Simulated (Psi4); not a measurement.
## C2H3Si: single-point calculation

The run: single-point calculation of C2H3Si, multiplicity 2, SMILES C#C[SiH2]. Method and program: CASSCF/6-31G, ROHF, sfX2C (Psi4 1.11).

The geometry comes from this level: PBE0-D4/def2-TZVP.

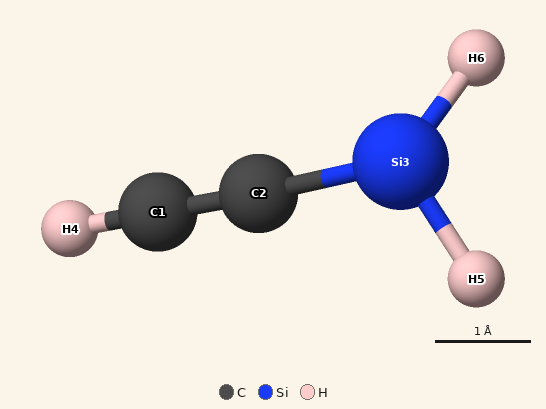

The input geometry (ball-and-stick view, seen at a tilt; atoms are numbered from 1 in the order of the input). Bond lengths as drawn: C–C 1.21 Å, C–H 1.07 Å, C–Si 1.80 Å and H–Si 1.48 Å.

Input (calc.py):
```python
import psi4

psi4.set_memory(1600000000)
psi4.set_num_threads(1)
psi4.set_output_file('psi4.out', False)

with open('c2h3si.xyz') as f:
    atoms = ''.join(f.readlines()[2:])
m = psi4.geometry('0 2\n' + atoms + 'symmetry c1')

psi4.set_options({
    'reference': 'rohf',
    'scf_type': 'pk',
    'restricted_docc': [10],
    'mcscf_type': 'df',
    'mcscf_algorithm': 'ts',
    'mcscf_maxiter': 40,
    'active': [9],
    'nat_orbs': True,
    'relativistic': 'x2c',
})

e = psi4.energy("casscf/6-31G", molecule=m)
print(f'casscf/6-31G energy: {e:.10f} Eh')
```

File c2h3si.xyz:
```
6
C2H3Si
C      1.019700    -1.302300     0.535000
C      0.376000    -0.354500     0.145700
Si    -0.444500     1.136900    -0.449500
H      1.575400    -2.144400     0.879400
H     -1.137600     0.894600    -1.738800
H     -1.346900     1.705600     0.581800
```

Hardware: 1 thread of Intel Xeon @ 2.50GHz (Skylake/Cascade Lake), 16 GiB of memory available, shared host.

Command:
```bash
python calc.py
```

What the program printed:
```
Psi4 1.11 release

Relativistic analytic gradients are not implemented yet, re-routing to finite differences.

   => Loading Basis Set <=

    Name: 6-31G
    Role: ORBITAL
    Keyword: BASIS

         ---------------------------------------------------------
                                   SCF
                             ROHF Reference
                        1 Threads,   1525 MiB Core
         ---------------------------------------------------------

  ==> Geometry <==

    Molecular point group: c1
    Full point group: C1

    Geometry (in Angstrom), charge = 0, multiplicity = 2:

       Center              X                  Y                   Z               Mass
    ------------   -----------------  -----------------  -----------------  -----------------
         C            0.957946952426    -1.527475345263     0.620217572368    12.000000000000
         C            0.314246952426    -0.579675345263     0.230917572368    12.000000000000
         SI          -0.506253047574     0.911724654737    -0.364282427632    27.976926534650
         H            1.513646952426    -2.369575345263     0.964617572368     1.007825032230
         H           -1.199353047574     0.669424654737    -1.653582427632     1.007825032230
         H           -1.408653047574     1.480424654737     0.667017572368     1.007825032230

  Running in c1 symmetry.

  Rotational constants: A =      4.48853  B =      0.17067  C =      0.16665 [cm^-1]
  Rotational constants: A = 134562.59856  B =   5116.50038  C =   4996.18529 [MHz]
  Nuclear repulsion =   75.762560947667225

  Charge       = 0
  Multiplicity = 2
  Electrons    = 29
  Nalpha       = 15
  Nbeta        = 14

  ==> Algorithm <==

  SCF Algorithm Type is PK.
  DIIS enabled.
  MOM disabled.
  Fractional occupation disabled.
  Guess Type is SAD.
  Energy threshold   = 1.00e-08
  Density threshold  = 1.00e-08
  Integral threshold = 1.00e-12

  ==> Primary Basis <==

  Basis Set: 6-31G
    Blend: 6-31G
    Number of shells: 23
    Number of basis functions: 37
    Number of Cartesian functions: 37
    Spherical Harmonics?: false
    Max angular momentum: 1

   => Loading Basis Set <=

    Name: (6-31G AUX)
    Role: DECON
    Keyword: BASIS_RELATIVISTIC

  ==> Integral Setup <==

  Using in-core PK algorithm.
   Calculation information:
      Number of atoms:                   6
      Number of AO shells:              23
      Number of primitives:             66
      Number of atomic orbitals:        37
      Number of basis functions:        37

      Integral cutoff                 1.00e-12
      Number of threads:                 1

  Performing in-core PK
  Using 494912 doubles for integral storage.
  We computed 35244 shell quartets total.
  Whereas there are 38226 unique shell quartets.

  ==> DiskJK: Disk-Based J/K Matrices <==

    J tasked:                  Yes
    K tasked:                  Yes
    wK tasked:                  No
    Memory [MiB]:             1144
    Schwarz Cutoff:          1E-12

 OEINTS: Using relativistic (X2C) overlap, kinetic, and potential integrals.
         ------------------------------------------------------------
         Spin-Free X2C Integrals at the One-Electron Level (SFX2C-1e)
         ------------------------------------------------------------

  ==> X2C Options <==

    Computational Basis: 6-31G
    X2C Basis: (6-31G AUX)
    The X2C Hamiltonian will be computed in the X2C Basis

    Comparing only 37 out of 102 elements of H_Dirac

    The 1-norm of |H_X2C - H_Dirac| is: 57.460650045145

    WARNING: The X2C and Dirac Hamiltonians have substatially different eigenvalues!
             This is probably caused by the recontraction of the basis set.

  Minimum eigenvalue in the overlap matrix is 1.0787476183E-03.
  Reciprocal condition number of the overlap matrix is 2.7364335203E-04.
    Using symmetric orthogonalization.

  ==> Pre-Iterations <==

  SCF Guess: Superposition of Atomic Densities via on-the-fly atomic UHF (no occupation information).

   -------------------------
    Irrep   Nso     Nmo
   -------------------------
     A         37      37
   -------------------------
    Total      37      37
   -------------------------

  ==> Iterations <==

                        Total Energy        Delta E     RMS |[F,P]|

   @ROHF iter SAD:  -365.82697273665644   -3.65827e+02   0.00000e+00
   @ROHF iter   1:  -366.74983471423928   -9.22862e-01   4.68501e-03 DIIS
   @ROHF iter   2:  -366.79053702686161   -4.07023e-02   2.15039e-03 DIIS
   @ROHF iter   3:  -366.79998742474368   -9.45040e-03   5.26223e-04 DIIS
   @ROHF iter   4:  -366.80102023668343   -1.03281e-03   2.19789e-04 DIIS
   @ROHF iter   5:  -366.80110123293775   -8.09963e-05   7.31767e-05 DIIS
   @ROHF iter   6:  -366.80111187514910   -1.06422e-05   1.06456e-05 DIIS
   @ROHF iter   7:  -366.80111231408580   -4.38937e-07   2.33287e-06 DIIS
   @ROHF iter   8:  -366.80111234040493   -2.63191e-08   7.81251e-07 DIIS
   @ROHF iter   9:  -366.80111234494666   -4.54173e-09   4.16676e-07 DIIS
   @ROHF iter  10:  -366.80111234691248   -1.96582e-09   1.46741e-07 DIIS
   @ROHF iter  11:  -366.80111234717117   -2.58694e-10   2.29115e-08 DIIS
   @ROHF iter  12:  -366.80111234717492   -3.75167e-12   5.52711e-09 DIIS
  Energy and wave function converged.

  ==> Post-Iterations <==

    Orbital Energies [Eh]
    ---------------------

    Doubly Occupied:

       1A    -68.990337     2A    -11.258130     3A    -11.239280
       4A     -6.193919     5A     -4.275751     6A     -4.275513
       7A     -4.274686     8A     -1.032357     9A     -0.774343
      10A     -0.704605    11A     -0.545818    12A     -0.500679
      13A     -0.415543    14A     -0.398816

    Singly Occupied:

      15A     -0.139094

    Virtual:

      16A      0.155575    17A      0.162129    18A      0.199540
      19A      0.257852    20A      0.258526    21A      0.274754
      22A      0.277413    23A      0.397148    24A      0.398836
      25A      0.465096    26A      0.657274    27A      0.782330
      28A      0.792210    29A      0.944934    30A      0.959417
      31A      0.965035    32A      1.069091    33A      1.148914
      34A      1.231939    35A      1.263526    36A      1.490042
      37A      1.822395

    Final Occupation by Irrep:
              A
    DOCC [    14 ]
    SOCC [     1 ]
    NA   [    15 ]
    NB   [    14 ]

  @ROHF Final Energy:  -366.80111234717492

   => Energetics <=

    Nuclear Repulsion Energy =             75.7625609476672253
    One-Electron Energy =                -655.0370440328401855
    Two-Electron Energy =                 212.4733707379980387
    Total Energy =                       -366.8011123471749215

Computation Completed

Properties will be evaluated at   0.000000,   0.000000,   0.000000 [a0]

Properties computed using the SCF density matrix

 Multipole Moments:

 ------------------------------------------------------------------------------------
     Multipole            Electronic (a.u.)      Nuclear  (a.u.)        Total (a.u.)
 ------------------------------------------------------------------------------------

 L = 1.  Multiply by 2.5417464519 to convert [e a0] to [Debye]
 Dipole X            :          1.2176141           -1.0369653            0.1806489
 Dipole Y            :          0.0841390           -0.1861097           -0.1019707
 Dipole Z            :          0.0804675           -0.0285167            0.0519508
 Magnitude           :                                                    0.2138479

 ------------------------------------------------------------------------------------

	total time  =          1 seconds =       0.02 minutes
  Constructing Basis Sets for MCSCF...

   => Loading Basis Set <=

    Name: (6-31G AUX)
    Role: JKFIT
    Keyword: DF_BASIS_SCF

         ---------------------------------------------------------
                Multi-Configurational Self-Consistent Field
                            (a 'D E T C I' module)

         ---------------------------------------------------------

Warning: iopen=0,opentype!=closed. Making iopen=1

   ==> Parameters <==

    EX LEVEL       =        9      H0 BLOCKSIZE  =     1000
    VAL EX LEVEL   =        0      H0 GUESS SIZE =     1000
    H0COUPLINGSIZE =        0      H0 COUPLING   =       NO
    MAXITER        =       12      NUM PRINT     =       20
    NUM ROOTS      =        1      ICORE         =        1
    PRINT LVL      =        1      FCI           =      YES
    R CONV         = 1.00e-07      MIXED         =      YES
    E CONV         = 1.00e-06      MIXED4        =      YES
    R4S            =       NO      REPL OTF      =       NO
    DIAG METHOD    =      SEM      FOLLOW ROOT   =        0
    PRECONDITIONER = DAVIDSON      UPDATE        = DAVIDSON
    S              =   0.5000      Ms0           =       NO
    GUESS VECTOR   =  H0BLOCK      OPENTYPE      = HIGHSPIN
    COLLAPSE SIZE  =        1      HD AVG        = EVANGELISTI
    MAX NUM VECS   =       13      REF SYM       =     AUTO
    IOPEN        =      YES

    EX ALLOW       =  1  1  1  1  1  1  1  1  1
    STATE AVERAGE  =  0(1.00)

   ==> CI Orbital and Space information <==

   ------------------------------------
               Space    Total     A
   ------------------------------------
                 Nso       37    37
                 Nmo       37    37
               Ndocc       14    14
               Nsocc        1     1
   ------------------------------------
               MCSCF Spaces
   ------------------------------------
         Frozen DOCC        0     0
     Restricted DOCC       10    10
              Active        9     9
     Restricted UOCC       18    18
         Frozen UOCC        0     0
   ------------------------------------

   ==> Setting up CI strings <==

    There are 126 alpha and 126 beta strings
    The CI space requires 15876 (1.59E+04) determinants and 1 blocks

   ==> Setting up DF-MCSCF integrals <==

  Using in-core PK algorithm.
   Calculation information:
      Number of atoms:                   6
      Number of AO shells:              23
      Number of primitives:             66
      Number of atomic orbitals:        37
      Number of basis functions:        37

      Integral cutoff                 1.00e-12
      Number of threads:                 1

  Performing in-core PK
  Using 494912 doubles for integral storage.
  We computed 35244 shell quartets total.
  Whereas there are 38226 unique shell quartets.

  ==> DiskJK: Disk-Based J/K Matrices <==

    J tasked:                  Yes
    K tasked:                  Yes
    wK tasked:                  No
    Memory [MiB]:             1220
    Schwarz Cutoff:          1E-12

  DFHelper Memory: AOs need 0.005 GiB; user supplied 1.192 GiB.
  SCF_SUBTYPE=INCORE selected. In-core MEM_DF algorithm will be used.
  Using in-core AOs.

   ==> Starting DF-MCSCF iterations <==

           Iter         Total Energy       Delta E   Orb RMS    CI RMS  NCI NORB
   @DF-MCSCF  1:   -366.836249436070   -3.5137e-02  3.53e-03  4.91e-07   10    1  Initial CI
      Warning! Maxstep = 0.56, scaling to 0.50
   @DF-MCSCF  2:   -366.872306199961   -3.6057e-02  3.99e-03  1.51e-06   12    1  TS
   @DF-MCSCF  3:   -366.886637970301   -1.4332e-02  2.54e-03  2.79e-06   11    1  TS
   @DF-MCSCF  4:   -366.893581133785   -6.9432e-03  1.93e-03  1.61e-06   11    1  TS, DIIS
   @DF-MCSCF  5:   -366.898532866656   -4.9517e-03  1.39e-03  8.89e-07   12    1  TS, DIIS
   @DF-MCSCF  6:   -366.900750455488   -2.2176e-03  9.94e-04  9.82e-07   11    1  TS, DIIS
   @DF-MCSCF  7:   -366.902128434123   -1.3780e-03  5.64e-04  4.12e-07   12    1  TS, DIIS
   @DF-MCSCF  8:   -366.902176742898   -4.8309e-05  2.42e-04  3.54e-07    9    1  TS, DIIS
   @DF-MCSCF  9:   -366.902209087563   -3.2345e-05  1.14e-04  1.16e-07   11    1  TS, DIIS
   @DF-MCSCF 10:   -366.902233343644   -2.4256e-05  7.98e-05  5.30e-08   12    1  TS, DIIS
   @DF-MCSCF 11:   -366.902251000891   -1.7657e-05  8.52e-05  4.65e-08   12    1  TS, DIIS
   @DF-MCSCF 12:   -366.902253284719   -2.2838e-06  8.77e-05  6.87e-08    9    1  TS, DIIS
   @DF-MCSCF 13:   -366.902242037363    1.1247e-05  6.81e-05  6.32e-08   11    1  TS, DIIS
   @DF-MCSCF 14:   -366.902235869542    6.1678e-06  4.65e-05  5.48e-08   11    1  TS, DIIS
   @DF-MCSCF 15:   -366.902229850059    6.0195e-06  1.42e-05  4.02e-08   12    1  TS, DIIS
   @DF-MCSCF 16:   -366.902230343727   -4.9367e-07  1.13e-05  1.00e-08   12    1  TS, DIIS
   @DF-MCSCF 17:   -366.902230658272   -3.1455e-07  5.52e-06  6.54e-09   12    1  TS, DIIS
   @DF-MCSCF 18:   -366.902230731742   -7.3470e-08  2.59e-06  4.84e-09   12    1  TS, DIIS

          @DF-MCSCF has converged!

   @DF-MCSCF Final Energy: -366.902230731742407

   Computing CI Natural Orbitals

   ==> Starting CI iterations <==

    H0 Block Eigenvalue = -366.89139472

    Simultaneous Expansion Method (Block Davidson Method)
    Using 1 initial trial vectors

     Iter   Root       Total Energy       Delta E      C RMS

   @CI  0:     0   -366.891394723749   -1.5325E+01   1.3623E-01
   @CI  1:     0   -366.901182061677   -9.7873E-03   4.5993E-02
   @CI  2:     0   -366.902031839799   -8.4978E-04   1.9678E-02
   @CI  3:     0   -366.902216235823   -1.8440E-04   5.0002E-03
   @CI  4:     0   -366.902228477762   -1.2242E-05   1.6971E-03
   @CI  5:     0   -366.902230152449   -1.6747E-06   7.6869E-04
   @CI  6:     0   -366.902230569569   -4.1712E-07   4.5769E-04
   @CI  7:     0   -366.902230697653   -1.2808E-07   2.2306E-04
   @CI  8:     0   -366.902230725157   -2.7504E-08   9.2552E-05 c

   ==> Energetics <==

    SCF energy =         -366.801112347174922
    Total MCSCF energy = -366.902230731742407

   ==> MCSCF root 0 information <==

    MCSCF Root 0 energy =  -366.902230725157096

   Active Space Natural occupation numbers:

         A   1.988487         A   1.978068         A   1.933020
         A   1.932854         A   1.001223         A   0.068236
         A   0.067302         A   0.020343         A   0.010468

   The 20 most important determinants:

    *   1    0.957126  (    0,    0)  11AX 12AX 13AX 14AX 15AA
    *   2    0.134121  (    3,    6)  11AX 12AX 14AX 15AA 16AX
    *   3    0.122236  (    7,   15)  11AX 12AX 13AX 15AA 17AX
    *   4    0.080619  (    3,   15)  11AX 12AX 13AB 14AA 15AA 16AA 17AB
    *   5    0.080549  (    7,    6)  11AX 12AX 13AA 14AB 15AA 16AB 17AA
    *   6    0.068788  (   24,   37)  11AX 13AX 14AX 15AA 18AX
    *   7    0.058942  (   60,   73)  12AX 13AX 14AX 15AA 19AX
    *   8    0.050611  (    0,   25)  11AX 12AX 13AA 14AA 15AA 16AB 17AB
    *   9    0.050607  (   15,    0)  11AX 12AX 13AB 14AB 15AA 16AA 17AA
    *  10   -0.045574  (    6,    1)  11AX 12AX 13AX 14AA 15AB 17AA
    *  11    0.037164  (   15,   25)  11AX 12AX 15AA 16AX 17AX
    *  12    0.033975  (    7,    1)  11AX 12AX 13AX 15AX 17AA
    *  13   -0.030498  (    6,   15)  11AX 12AX 13AX 14AA 17AX
    *  14    0.030163  (    8,    5)  11AX 12AX 13AB 14AA 15AA 16AB 17AA
    *  15   -0.029900  (   24,   15)  11AX 12AB 13AX 14AA 15AA 17AB 18AA
    *  16    0.029787  (    2,   16)  11AX 12AX 13AA 14AB 15AA 16AA 17AB
    *  17   -0.028859  (    7,   37)  11AX 12AA 13AX 14AB 15AA 17AA 18AB
    *  18   -0.028037  (   24,    6)  11AX 12AB 13AA 14AX 15AA 16AB 18AA
    *  19    0.027395  (    3,    1)  11AX 12AX 13AB 14AA 15AX 16AA
    *  20   -0.027362  (    3,   37)  11AX 12AA 13AB 14AX 15AA 16AA 18AB

Properties will be evaluated at   0.000000,   0.000000,   0.000000 [a0]

Properties computed using the CASSCF density matrix

 Multipole Moments:

 ------------------------------------------------------------------------------------
     Multipole            Electronic (a.u.)      Nuclear  (a.u.)        Total (a.u.)
 ------------------------------------------------------------------------------------

 L = 1.  Multiply by 2.5417464519 to convert [e a0] to [Debye]
 Dipole X            :          1.2374423           -1.0369653            0.2004771
 Dipole Y            :          0.0602070           -0.1861097           -0.1259027
 Dipole Z            :          0.0906176           -0.0285167            0.0621009
 Magnitude           :                                                    0.2447429

 ------------------------------------------------------------------------------------
```

Standard output:
```
casscf/6-31G energy: -366.9022307252 Eh
```

Results in brief:

| quantity | value |
| --- | --- |
| outcome | converged |
| total energy | −366.902231 hartree |
| SCF energy | −366.801112 hartree |
| CASSCF energy | −366.902231 hartree |
| correlation energy | −0.101118 hartree |
| basis functions | 37 |
| wall time | 14 s |
| peak memory | 0.2 GiB |

Remarks:

The record of the run, not the program, notes: active space taken by orbital order; may be a local solution.
